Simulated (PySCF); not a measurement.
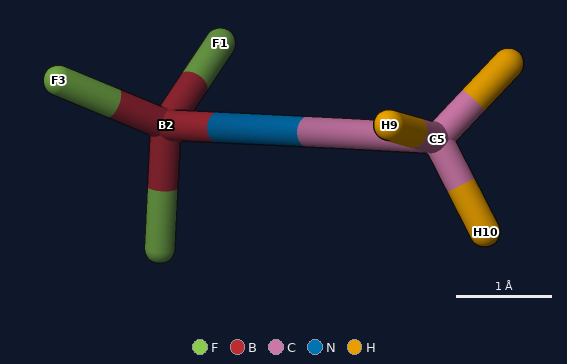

*The structure (stick view, seen at a tilt; atoms are numbered from 1 in the order of the input).*

Bond lengths as drawn: B–F 1.36 Å, B–N 1.70 Å, C–C 1.44 Å, C–H 1.10 Å and C–N 1.15 Å.

Spin–spin coupling calculation, with input and output: C$_{2}$H$_{3}$BF$_{3}$N

The run: spin–spin coupling calculation of C$_{2}$H$_{3}$BF$_{3}$N. Method and program: B3LYP/pcJ-1 indirect spin-spin coupling, non-relativistic, gas phase (PySCF 2.14.0).

The geometry comes from this level: PBE0-D3(BJ)/def2-SVPD. Figures and captions count atoms from 1; the log counts them from 0 in places.

### Input file
```
{"job": {"kind": "j", "xc": "B3LYP", "basis": "pcJ-1"}, "charge": 0, "multiplicity": 1, "parts": [{"atoms": "0-3", "charge": 0, "multiplicity": 1}, {"atoms": "4-9", "charge": 0, "multiplicity": 1}]}
F      1.164680     0.215444     0.402788
B     -0.128513     0.479812     0.068780
F     -1.042276    -0.387497     0.585391
F     -0.482722     1.793796     0.132001
C     -0.226437    -0.343112    -4.136236
C     -0.196126    -0.071906    -2.718099
N     -0.173005     0.147332    -1.593531
H      0.700038    -0.852634    -4.432583
H     -1.087112    -0.984123    -4.369555
H     -0.315497     0.602774    -4.687248
```

The first line tells a small driver script what to run in PySCF; the rest is the geometry in Å.

Machine: 1 CPU thread, shared host.

Launch command:
```bash
OMP_NUM_THREADS=1 python <driver script> task.json out
```

### The program's output
```
coarse grid: 9440 points
cycle   1  E = -457.1559309644  dE =  7.515e-01  |g| = 9.154e-01  |ddm| = 2.634e+00
cycle   2  E = -456.9587731946  dE =  1.972e-01  |g| = 1.476e+00  |ddm| = 1.161e+00
cycle   3  E = -457.2810540179  dE = -3.223e-01  |g| = 2.354e-01  |ddm| = 7.440e-01
cycle   4  E = -457.2900140915  dE = -8.960e-03  |g| = 1.009e-01  |ddm| = 1.548e-01
cycle   5  E = -457.2920434340  dE = -2.029e-03  |g| = 1.454e-02  |ddm| = 5.382e-02
cycle   6  E = -457.2920909239  dE = -4.749e-05  |g| = 2.154e-03  |ddm| = 1.013e-02
cycle   7  E = -457.2920919460  dE = -1.022e-06  |g| = 6.479e-04  |ddm| = 1.506e-03
final grid: 95544 points
cycle   8  E = -457.3422081246  dE = -1.815e-04  |g| = 6.451e-03  |ddm| = 1.610e-02
cycle   9  E = -457.3422009087  dE =  7.216e-06  |g| = 8.691e-03  |ddm| = 6.670e-03
cycle  10  E = -457.3422130714  dE = -1.216e-05  |g| = 2.794e-03  |ddm| = 4.850e-03
cycle  11  E = -457.3422144328  dE = -1.361e-06  |g| = 1.042e-03  |ddm| = 1.773e-03
cycle  12  E = -457.3422146312  dE = -1.984e-07  |g| = 1.815e-04  |ddm| = 5.356e-04
cycle  13  E = -457.3422146373  dE = -6.125e-09  |g| = 2.202e-05  |ddm| = 1.042e-04
cycle  14  E = -457.3422146374  dE = -8.049e-11  |g| = 8.337e-06  |ddm| = 1.485e-05
converged SCF energy = -457.3422146374

Indirect spin-spin couplings (Hz)
  i      j    bonds     total        FC       PSO       DSO        SD
  0 F    1 B    1    -57.297   -27.697   -32.236     1.462     1.174
  0 F    2 F    2    -17.675    55.288   -79.330    -0.536     6.903
  0 F    3 F    2    -18.647    54.029   -78.995    -0.538     6.857
  0 F    4 C    4      0.200     0.055     0.261    -0.160     0.045
  0 F    5 C    3      7.223     6.283     2.190    -0.268    -0.982
  0 F    6 N    2    -35.105   -34.062    -0.374    -0.100    -0.569
  0 F    7 H    5      1.690     1.630     0.327    -0.284     0.018
  0 F    8 H    5      0.387     0.214     0.809    -0.735     0.098
  1 B    2 F    1    -57.336   -27.736   -32.238     1.461     1.176
  1 B    3 F    1    -57.844   -28.290   -32.190     1.462     1.175
  1 B    4 C    3      0.279     0.235     0.066    -0.045     0.023
  1 B    5 C    2      4.724     4.187     0.550    -0.086     0.073
  1 B    6 N    1    -14.380   -14.358     0.384    -0.197    -0.210
  1 B    7 H    4     -0.473    -0.479     0.145    -0.149     0.010
  1 B    8 H    4     -0.476    -0.483     0.146    -0.150     0.010
  1 B    9 H    4     -0.476    -0.482     0.143    -0.147     0.010
  2 F    3 F    2    -18.195    54.420   -78.959    -0.538     6.882
  2 F    4 C    4      0.223     0.070     0.267    -0.162     0.048
  2 F    5 C    3      7.486     6.360     2.295    -0.272    -0.897
  2 F    6 N    2    -35.091   -34.030    -0.369    -0.100    -0.593
  2 F    8 H    5      1.593     1.531     0.337    -0.293     0.019
  2 F    9 H    5      0.401     0.232     0.808    -0.734     0.095
  3 F    4 C    4      0.208     0.061     0.261    -0.160     0.046
  3 F    5 C    3      7.270     6.320     2.195    -0.269    -0.976
  3 F    6 N    2    -35.028   -33.986    -0.376    -0.100    -0.567
  3 F    7 H    5      0.362     0.193     0.805    -0.731     0.095
  3 F    9 H    5      1.627     1.566     0.323    -0.280     0.017
  4 C    5 C    1     71.569    73.211    -2.090     0.200     0.248
  4 C    6 N    2      0.934     0.670     0.326     0.063    -0.125
  4 C    7 H    1    145.857   144.165     0.998     0.532     0.162
  4 C    8 H    1    145.856   144.164     0.998     0.532     0.161
  4 C    9 H    1    145.717   144.024     1.000     0.533     0.160
  5 C    6 N    1    -44.684   -34.971    -2.338    -0.040    -7.336
  5 C    7 H    2    -10.249   -10.294    -0.009    -0.109     0.164
  5 C    8 H    2    -10.273   -10.318    -0.008    -0.109     0.163
  5 C    9 H    2    -10.274   -10.319    -0.011    -0.107     0.162
  6 N    7 H    3     -2.445    -2.306    -0.350     0.174     0.036
  6 N    8 H    3     -2.439    -2.300    -0.349     0.174     0.036
  6 N    9 H    3     -2.445    -2.308    -0.345     0.173     0.035
  7 H    8 H    2    -18.585   -18.596     2.937    -2.926         -
  7 H    9 H    2    -18.589   -18.600     2.934    -2.922         -

== part 1 alone, relaxed ==
coarse grid: 4344 points
cycle   1  E = -324.4506110197  dE =  4.398e-01  |g| = 7.759e-01  |ddm| = 1.734e+00
cycle   2  E = -324.3562230267  dE =  9.439e-02  |g| = 1.162e+00  |ddm| = 7.296e-01
cycle   3  E = -324.5392949193  dE = -1.831e-01  |g| = 1.635e-02  |ddm| = 4.228e-01
cycle   4  E = -324.5393277500  dE = -3.283e-05  |g| = 5.289e-03  |ddm| = 1.006e-02
cycle   5  E = -324.5393315373  dE = -3.787e-06  |g| = 6.846e-04  |ddm| = 3.020e-03
final grid: 46024 points
cycle   6  E = -324.5698129036  dE = -1.581e-04  |g| = 2.360e-03  |ddm| = 1.010e-02
cycle   7  E = -324.5698128576  dE =  4.600e-08  |g| = 1.687e-03  |ddm| = 1.075e-03
cycle   8  E = -324.5698131247  dE = -2.671e-07  |g| = 8.542e-04  |ddm| = 8.867e-04
cycle   9  E = -324.5698132210  dE = -9.631e-08  |g| = 9.158e-05  |ddm| = 3.161e-04
cycle  10  E = -324.5698132221  dE = -1.044e-09  |g| = 3.121e-05  |ddm| = 4.330e-05
cycle  11  E = -324.5698132222  dE = -1.212e-10  |g| = 2.968e-06  |ddm| = 1.079e-05
converged SCF energy = -324.5698132222

Indirect spin-spin couplings (Hz)
  i      j    bonds     total        FC       PSO       DSO        SD
  0 F    1 B    1    -65.325   -24.020   -43.340     1.220     0.815
  0 F    2 F    2   -185.960    11.958  -207.509    -1.193    10.784
  0 F    3 F    2   -185.770    12.131  -207.496    -1.193    10.787
  1 B    2 F    1    -65.285   -23.981   -43.339     1.220     0.814
  1 B    3 F    1    -65.330   -24.028   -43.336     1.220     0.814
  2 F    3 F    2   -186.067    11.752  -207.398    -1.194    10.772

== part 2 alone, relaxed ==
coarse grid: 5096 points
cycle   1  E = -132.6942612252  dE =  2.038e-01  |g| = 4.312e-01  |ddm| = 2.003e+00
cycle   2  E = -132.5180127034  dE =  1.762e-01  |g| = 9.957e-01  |ddm| = 1.105e+00
cycle   3  E = -132.7380897131  dE = -2.201e-01  |g| = 9.764e-02  |ddm| = 7.448e-01
cycle   4  E = -132.7401898330  dE = -2.100e-03  |g| = 3.190e-02  |ddm| = 8.202e-02
cycle   5  E = -132.7404219862  dE = -2.322e-04  |g| = 5.388e-03  |ddm| = 2.326e-02
cycle   6  E = -132.7404286319  dE = -6.646e-06  |g| = 9.851e-04  |ddm| = 4.622e-03
final grid: 49528 points
cycle   7  E = -132.7639436977  dE = -4.063e-05  |g| = 3.987e-03  |ddm| = 8.564e-03
cycle   8  E = -132.7639429668  dE =  7.309e-07  |g| = 4.267e-03  |ddm| = 5.008e-03
cycle   9  E = -132.7639472150  dE = -4.248e-06  |g| = 2.516e-04  |ddm| = 2.547e-03
cycle  10  E = -132.7639471981  dE =  1.689e-08  |g| = 3.869e-04  |ddm| = 4.278e-04
cycle  11  E = -132.7639472287  dE = -3.058e-08  |g| = 6.055e-05  |ddm| = 2.543e-04
cycle  12  E = -132.7639472295  dE = -8.368e-10  |g| = 8.461e-06  |ddm| = 4.351e-05
converged SCF energy = -132.7639472295

Indirect spin-spin couplings (Hz)
  i      j    bonds     total        FC       PSO       DSO        SD
  0 C    1 C    1     68.859    69.923    -1.654     0.177     0.412
  0 C    2 N    2      3.407     3.030     0.400     0.080    -0.103
  0 C    3 H    1    141.830   140.048     1.115     0.508     0.159
  0 C    4 H    1    141.824   140.042     1.115     0.508     0.159
  0 C    5 H    1    141.822   140.040     1.115     0.508     0.159
  1 C    2 N    1    -19.585   -12.506    -0.331     0.006    -6.754
  1 C    3 H    2     -9.752    -9.857     0.138    -0.182     0.148
  1 C    4 H    2     -9.759    -9.863     0.138    -0.182     0.148
  1 C    5 H    2     -9.758    -9.863     0.138    -0.182     0.148
  2 N    3 H    3     -1.675    -1.539    -0.402     0.229     0.036
  2 N    4 H    3     -1.678    -1.541    -0.402     0.229     0.036
  2 N    5 H    3     -1.678    -1.541    -0.402     0.229     0.036
  3 H    4 H    2    -17.605   -17.846     2.959    -2.947     0.228
  3 H    5 H    2    -17.605   -17.846     2.959    -2.947     0.228
```

### Summary

```tsv
quantity	value
outcome	converged
total energy	−457.342215 hartree
HOMO	−9.58 eV
LUMO	−1.27 eV
dipole moment	9.15 D
wall time	44 s
peak memory	0.88 GiB
```

Hardware: one thread of Arm Neoverse V1. The machine was shared with other jobs.
